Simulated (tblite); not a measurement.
**Run report: C₃H₄F₂O (charge +1), geometry relaxation (part 1 of 2)**

C₃H₄F₂O, charge +1, multiplicity 2, computed with GFN2-xTB geometry optimisation, gas phase (tblite 0.8.0).

It belongs to a series of runs on one base structure; here: X = H replaced by OCHF2.

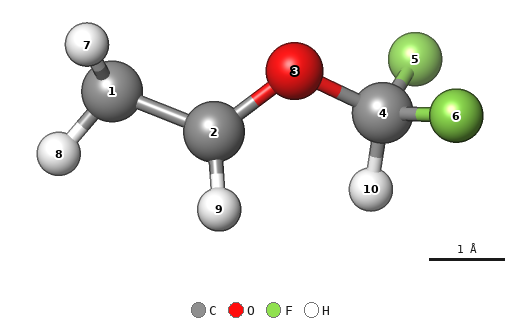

Figure 1. The structure as given in the input (ball-and-stick view, seen on its broad side; atoms are numbered from 1 in the order of the input). Bond lengths as drawn: C–C 1.53 Å, C–F 1.37 to 1.40 Å, C–H 1.07 to 1.11 Å and C–O 1.36 to 1.39 Å.

The input
```
{"job": {"kind": "relax", "xc": "GFN2-xTB", "basis": "xTB"}, "charge": 1, "multiplicity": 2}
C      1.815700    -0.944400    -0.219400
C      0.665500     0.046800    -0.379300
O     -0.310800     0.150100     0.564800
C     -1.582500     0.379400     0.063800
F     -2.379900    -0.718200     0.395300
F     -2.170000     1.535100     0.518600
H      2.438000    -0.578400     0.614400
H      2.438100    -0.951200    -1.141700
H      0.667200     0.665800    -1.252800
H     -1.572500     0.419800    -1.039100
```

The first line tells a small driver script what to run in tblite; the rest is the geometry in Å.

Machine: 1 CPU thread, shared host.

Launched with:
```bash
OMP_NUM_THREADS=1 python <driver script> task.json out
```

Output
```
step      E/eV     max force
  0    -580.74792    5.676
  1    -581.55655    3.163
  2    -581.83324    2.123
  3    -581.99360    1.140
  4    -582.14410    1.172
  5    -582.19161    0.951
  6    -582.23658    0.545
  7    -582.26891    0.551
  8    -582.30096    0.493
  9    -582.31734    0.348
 10    -582.32879    0.296
 11    -582.34035    0.366
 12    -582.36153    0.475
 13    -582.38650    0.491
 14    -582.41084    0.463
 15    -582.43414    0.461
 16    -582.45769    0.472
 17    -582.47813    0.379
 18    -582.49175    0.280
 19    -582.49905    0.223
 20    -582.50314    0.162
 21    -582.50578    0.115
 22    -582.50702    0.141
 23    -582.50785    0.108
 24    -582.50850    0.069
 25    -582.50898    0.062
 26    -582.50936    0.066
 27    -582.50975    0.070
 28    -582.51020    0.064
 29    -582.51077    0.115
 30    -582.51146    0.132
 31    -582.51219    0.101
 32    -582.51265    0.059
 33    -582.51284    0.050
 34    -582.51300    0.035
 35    -582.51316    0.035
 36    -582.51335    0.045
 37    -582.51353    0.048
 38    -582.51371    0.043
 39    -582.51389    0.042
 40    -582.51404    0.034
 41    -582.51412    0.022
 42    -582.51417    0.022
 43    -582.51421    0.021
 44    -582.51424    0.015
 45    -582.51427    0.014
 46    -582.51429    0.015
 47    -582.51434    0.024
 48    -582.51444    0.037
 49    -582.51466    0.052
 50    -582.51513    0.070
 51    -582.51586    0.101
 52    -582.51687    0.110
 53    -582.51893    0.144
 54    -582.52020    0.225
 55    -582.51525    0.508
 56    -582.52454    0.165
 57    -582.52721    0.160
 58    -582.53251    0.392
 59    -582.53719    0.181
 60    -582.54167    0.163
 61    -582.54902    0.342
 62    -582.55479    0.211
 63    -582.56264    0.228
 64    -582.56438    0.539
 65    -582.57424    0.448
 66    -582.58475    0.275
 67    -582.59742    0.526
 68    -582.61750    0.414
 69    -582.64945    0.588
 70    -582.61380    0.910
 71    -582.66528    0.519
 72    -582.66308    0.694
 73    -582.68124    0.315
 74    -582.69069    0.366
 75    -582.70534    0.361
 76    -582.72055    0.441
 77    -582.72949    0.278
 78    -582.73384    0.321
 79    -582.73569    0.356
 80    -582.74070    0.182
 81    -582.74572    0.160
 82    -582.75184    0.137
 83    -582.75687    0.137
 84    -582.75907    0.141
 85    -582.76253    0.127
 86    -582.76362    0.110
 87    -582.76407    0.063
 88    -582.76430    0.070
 89    -582.76463    0.068
 90    -582.76527    0.066
 91    -582.76592    0.064
 92    -582.76644    0.055
 93    -582.76679    0.046
 94    -582.76707    0.049
 95    -582.76743    0.049
 96    -582.76790    0.048
 97    -582.76857    0.064
 98    -582.76921    0.073
 99    -582.76964    0.068
100    -582.77008    0.087
101    -582.77062    0.075
102    -582.77114    0.082
103    -582.77168    0.049
104    -582.77193    0.034
105    -582.77203    0.017
106    -582.77206    0.015
107    -582.77207    0.006
```

Trajectory as extended XYZ (Å, eV, eV/Å), 21 of the 108 frames kept, from step=0 to step=107
```
10
Properties=species:S:1:pos:R:3:forces:R:3 step=0 energy=-580.74792
C     1.8157   -0.9444   -0.2194   -1.4570   5.3910  -1.0130
C     0.6655    0.0468   -0.3793    0.8620  -3.2290   3.4040
O    -0.3108    0.1501    0.5648    2.1540  -0.6400  -2.3230
C    -1.5825    0.3794    0.0638   -2.3820   0.3910   0.1480
F    -2.3799   -0.7182    0.3953    1.3190   1.7230  -0.0660
F    -2.1700    1.5351    0.5186    1.0000  -1.8240  -0.2200
H     2.4380   -0.5784    0.6144   -0.3330  -1.2100   0.3950
H     2.4381   -0.9512   -1.1417   -0.5560  -0.8910   0.4440
H     0.6672    0.6658   -1.2528   -0.3340   0.1360  -0.7020
H    -1.5725    0.4198   -1.0391   -0.2740   0.1520  -0.0670
10
Properties=species:S:1:pos:R:3:forces:R:3 step=5 energy=-582.19161
C     1.8859   -0.6093   -0.2455   -0.0150  -0.1670   0.3330
C     0.6630    0.0114   -0.3510    0.5730   0.1110   0.1320
O    -0.2934    0.0803    0.5002   -0.0150  -0.0920  -0.2320
C    -1.6273    0.3831    0.0148    0.0440  -0.1050   0.2700
F    -2.3269   -0.6501    0.4309   -0.2160  -0.1660  -0.1030
F    -2.1070    1.4706    0.5603    0.2930   0.1100   0.0370
H     2.4236   -0.7039    0.6858    0.0870  -0.1610   0.3270
H     2.3823   -1.0209   -1.1224   -0.0100   0.2060   0.0180
H     0.6218    0.5979   -1.2590   -0.4980   0.1610  -0.7940
H    -1.6130    0.4456   -1.0896   -0.2430   0.1040   0.0110
10
Properties=species:S:1:pos:R:3:forces:R:3 step=11 energy=-582.34035
C     1.9107   -0.5767   -0.1900    0.0120   0.0750  -0.0570
C     0.7047    0.0684   -0.4002   -0.1050  -0.2990   0.1840
O    -0.2705    0.0434    0.4356   -0.2310   0.0020   0.0210
C    -1.6221    0.3606    0.0157    0.1960   0.0530   0.1330
F    -2.3531   -0.6505    0.4213   -0.0370  -0.0810   0.0910
F    -2.0069    1.4679    0.6026    0.0900   0.0840   0.1860
H     2.4116   -0.7656    0.7588   -0.2680   0.0650  -0.0020
H     2.3897   -0.9678   -1.0805    0.3040   0.0670  -0.0270
H     0.5298    0.5553   -1.3616    0.0900   0.0060  -0.2950
H    -1.6851    0.4697   -1.0770   -0.0510   0.0290  -0.2350
10
Properties=species:S:1:pos:R:3:forces:R:3 step=16 energy=-582.45769
C     1.9012   -0.5458   -0.1931    0.2840  -0.0840  -0.0350
C     0.6652   -0.0078   -0.5172    0.1910   0.0070  -0.3480
O    -0.2870   -0.0183    0.3449    0.2480  -0.2770  -0.2910
C    -1.6092    0.3696    0.0268   -0.2110  -0.0210   0.0240
F    -2.3739   -0.6228    0.4453   -0.0710   0.1550   0.1450
F    -1.7977    1.4606    0.7539   -0.3720  -0.0210  -0.2200
H     2.1881   -0.7740    0.8308   -0.1030   0.0420  -0.0130
H     2.6214   -0.7863   -0.9732   -0.0720   0.1020   0.0860
H     0.5057    0.4094   -1.5301   -0.0450  -0.1530   0.2990
H    -1.8049    0.5202   -1.0635    0.1510   0.2510   0.3540
10
Properties=species:S:1:pos:R:3:forces:R:3 step=21 energy=-582.50578
C     1.9218   -0.5439   -0.1991    0.0210  -0.0050  -0.0880
C     0.6775   -0.0478   -0.5682   -0.0540  -0.0120   0.0640
O    -0.2783   -0.0719    0.2921   -0.0490  -0.0220   0.0800
C    -1.6136    0.3675    0.0406   -0.0690   0.0180  -0.0110
F    -2.3947   -0.5967    0.4800    0.0010  -0.0130   0.0200
F    -1.7951    1.4566    0.7668    0.0510  -0.0050  -0.0080
H     2.1156   -0.7674    0.8452    0.0790  -0.0370  -0.0070
H     2.6941   -0.7253   -0.9403   -0.0230   0.0540   0.0960
H     0.4994    0.3590   -1.5658    0.0210  -0.0020  -0.1130
H    -1.8177    0.5746   -1.0266    0.0210   0.0250  -0.0340
10
Properties=species:S:1:pos:R:3:forces:R:3 step=27 energy=-582.50975
C     1.9186   -0.5376   -0.1987    0.0120  -0.0050   0.0230
C     0.6695   -0.0608   -0.5830    0.0020  -0.0380   0.0440
O    -0.2861   -0.0889    0.2777   -0.0160   0.0010   0.0230
C    -1.6206    0.3682    0.0423    0.0550   0.0030  -0.0110
F    -2.4044   -0.5895    0.4889   -0.0220   0.0430  -0.0190
F    -1.7658    1.4559    0.7792   -0.0100  -0.0100  -0.0010
H     2.1066   -0.7794    0.8429    0.0050  -0.0130   0.0090
H     2.7195   -0.6828   -0.9111    0.0080   0.0410  -0.0560
H     0.4978    0.3277   -1.5918   -0.0070  -0.0050  -0.0050
H    -1.8263    0.5919   -1.0218   -0.0260  -0.0170  -0.0070
10
Properties=species:S:1:pos:R:3:forces:R:3 step=32 energy=-582.51265
C     1.9238   -0.5383   -0.1932    0.0120   0.0010  -0.0300
C     0.6649   -0.0791   -0.5711    0.0110   0.0190  -0.0150
O    -0.2952   -0.1014    0.2846    0.0310  -0.0040   0.0110
C    -1.6213    0.3720    0.0395   -0.0260  -0.0090   0.0000
F    -2.4236   -0.5712    0.4841   -0.0130  -0.0080  -0.0030
F    -1.7616    1.4621    0.7741    0.0280   0.0080  -0.0160
H     2.1312   -0.7997    0.8403   -0.0240  -0.0010  -0.0150
H     2.7191   -0.6364   -0.9229   -0.0120   0.0100   0.0240
H     0.4975    0.3033   -1.5851   -0.0290  -0.0140   0.0490
H    -1.8260    0.5933   -1.0256    0.0220  -0.0030  -0.0040
10
Properties=species:S:1:pos:R:3:forces:R:3 step=37 energy=-582.51353
C     1.9261   -0.5339   -0.1941   -0.0180   0.0020   0.0090
C     0.6632   -0.0856   -0.5708   -0.0240  -0.0040   0.0040
O    -0.2961   -0.1109    0.2853   -0.0040  -0.0240   0.0230
C    -1.6215    0.3705    0.0390    0.0240   0.0000   0.0040
F    -2.4343   -0.5628    0.4833    0.0150   0.0120   0.0070
F    -1.7430    1.4642    0.7724   -0.0140   0.0040  -0.0060
H     2.1245   -0.8105    0.8363   -0.0020  -0.0100   0.0110
H     2.7283   -0.6073   -0.9170    0.0110   0.0040  -0.0070
H     0.4850    0.2860   -1.5837   -0.0120   0.0270  -0.0380
H    -1.8234    0.5950   -1.0260    0.0240  -0.0120  -0.0060
10
Properties=species:S:1:pos:R:3:forces:R:3 step=43 energy=-582.51421
C     1.9240   -0.5339   -0.1959    0.0060   0.0010   0.0070
C     0.6588   -0.0873   -0.5669    0.0070  -0.0030   0.0070
O    -0.2960   -0.1174    0.2944   -0.0110   0.0110  -0.0140
C    -1.6172    0.3689    0.0400    0.0000   0.0030  -0.0010
F    -2.4373   -0.5575    0.4841    0.0020   0.0050   0.0080
F    -1.7426    1.4692    0.7628    0.0040  -0.0050  -0.0030
H     2.1247   -0.8184    0.8325   -0.0080  -0.0090  -0.0070
H     2.7273   -0.5958   -0.9193   -0.0010   0.0040  -0.0010
H     0.4736    0.2897   -1.5780    0.0040   0.0070   0.0010
H    -1.8064    0.5869   -1.0292   -0.0020  -0.0140   0.0030
10
Properties=species:S:1:pos:R:3:forces:R:3 step=48 energy=-582.51444
C     1.9240   -0.5327   -0.1948   -0.0070  -0.0050  -0.0230
C     0.6586   -0.0880   -0.5675   -0.0070   0.0220  -0.0170
O    -0.2974   -0.1193    0.2924    0.0250  -0.0180   0.0200
C    -1.6164    0.3687    0.0396   -0.0050  -0.0170   0.0030
F    -2.4387   -0.5520    0.4912   -0.0050  -0.0140   0.0090
F    -1.7363    1.4714    0.7591   -0.0040   0.0260  -0.0180
H     2.1184   -0.8302    0.8304    0.0040  -0.0110   0.0080
H     2.7296   -0.5824   -0.9166    0.0040   0.0030   0.0100
H     0.4726    0.2916   -1.5782    0.0170  -0.0020   0.0140
H    -1.8054    0.5774   -1.0308   -0.0220   0.0160  -0.0050
10
Properties=species:S:1:pos:R:3:forces:R:3 step=54 energy=-582.52020
C     1.9123   -0.5479   -0.2005   -0.0280   0.0460   0.0390
C     0.6727   -0.0373   -0.5592    0.0000  -0.1320   0.0580
O    -0.2948   -0.1331    0.2868   -0.1220   0.0220  -0.0690
C    -1.6180    0.3395    0.0433    0.0510   0.1370  -0.0410
F    -2.4238   -0.5082    0.6391    0.0190   0.0090  -0.0280
F    -1.7155    1.5331    0.6103    0.0120   0.0000   0.0260
H     2.0431   -1.0185    0.7646    0.0620  -0.0730   0.0810
H     2.7464   -0.4650   -0.8757    0.2130  -0.0150  -0.0710
H     0.5335    0.4082   -1.5455   -0.1470   0.1090  -0.0160
H    -1.8469    0.4339   -1.0387   -0.0600  -0.1040   0.0220
10
Properties=species:S:1:pos:R:3:forces:R:3 step=59 energy=-582.53719
C     1.9116   -0.5568   -0.2041   -0.0260  -0.0440   0.1130
C     0.6749   -0.0351   -0.5549    0.0160   0.0480   0.0630
O    -0.3040   -0.1530    0.2802   -0.0280  -0.0730  -0.0600
C    -1.6152    0.3329    0.0416   -0.0720   0.0340   0.0030
F    -2.4201   -0.4594    0.7182    0.0710   0.1540  -0.0090
F    -1.6827    1.5746    0.5059   -0.0150  -0.1210  -0.0040
H     2.0211   -1.1542    0.7017    0.0000   0.0850  -0.1600
H     2.7788   -0.3584   -0.8175    0.0910  -0.0340  -0.0040
H     0.5311    0.4809   -1.5108   -0.0240  -0.0110   0.0600
H    -1.8867    0.3333   -1.0356   -0.0120  -0.0390  -0.0020
```

The GFN2-xTB geometry optimisation behind this (10 atoms in its input) took 0.3 s on one thread of Arm Neoverse V2, with a peak memory of 0.18 GiB. The machine was shared with other jobs, which can slow a run.
